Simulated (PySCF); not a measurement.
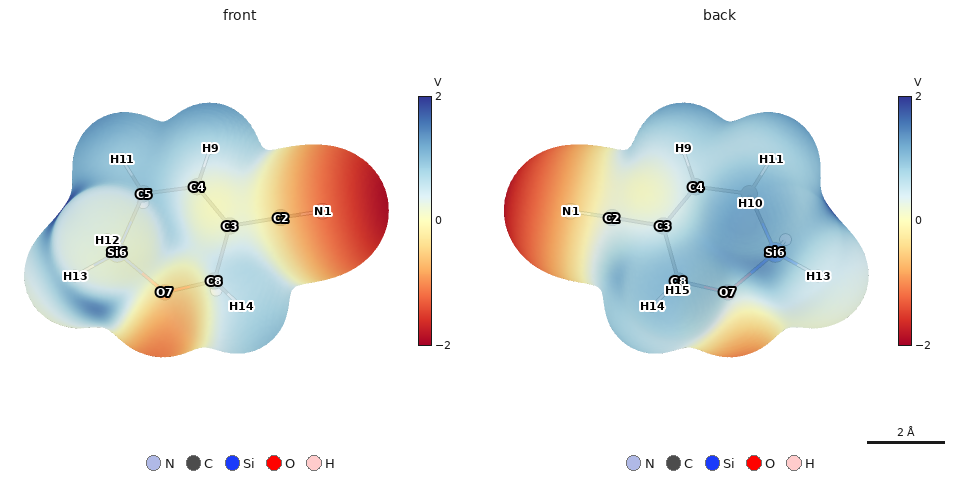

Figure 1: C5H7NOSi (SMILES N#CC1=CC[SiH2]OC1). The electrostatic potential painted on the density surface at 0.002 e/bohr³, seen from the front and from behind; the colour scale runs from red (negative) to blue (positive).

Geometry: GFN2-xTB.

Theory: PBE0/pcSseg-1, SCF density, gas phase, non-relativistic (PySCF).

Input

```
{"job": {"kind": "nmr", "xc": "PBE0", "basis": "pcSseg-1"}, "charge": 0, "multiplicity": 1}
N      3.459668     1.238382     0.420968
C      2.384880     0.890499     0.218559
C      1.071332     0.454656    -0.043658
C      0.013357     1.178358     0.351894
C     -1.382567     0.768388     0.077367
Si    -1.482379    -1.120607     0.391004
O     -0.107250    -1.666718    -0.275324
C      0.941176    -0.866078    -0.757397
H      0.182087     2.084700     0.918944
H     -1.601108     0.932043    -0.981109
H     -2.083145     1.370017     0.649818
H     -1.463753    -1.390875     1.825845
H     -2.580151    -1.735593    -0.343046
H      1.866787    -1.441308    -0.645946
H      0.776653    -0.687873    -1.829830
```

Command:

```sh
OMP_NUM_THREADS=1 python probes_run.py task.json out
```

Question: Describe the electrostatic potential map.

Answer: The most negative region (about −1.9 V) lies over N1, the most positive (about +1.8 V) over Si6. N1 is a likely acceptor of a hydrogen bond.

Timing: the PBE0/pcSseg-1 NMR shielding run behind this (15 atoms in its input) took 95 s (wall time) on one thread of Intel Xeon at 2.5 GHz, with a peak memory of 0.8 GiB. The host was shared, so the time is rough.
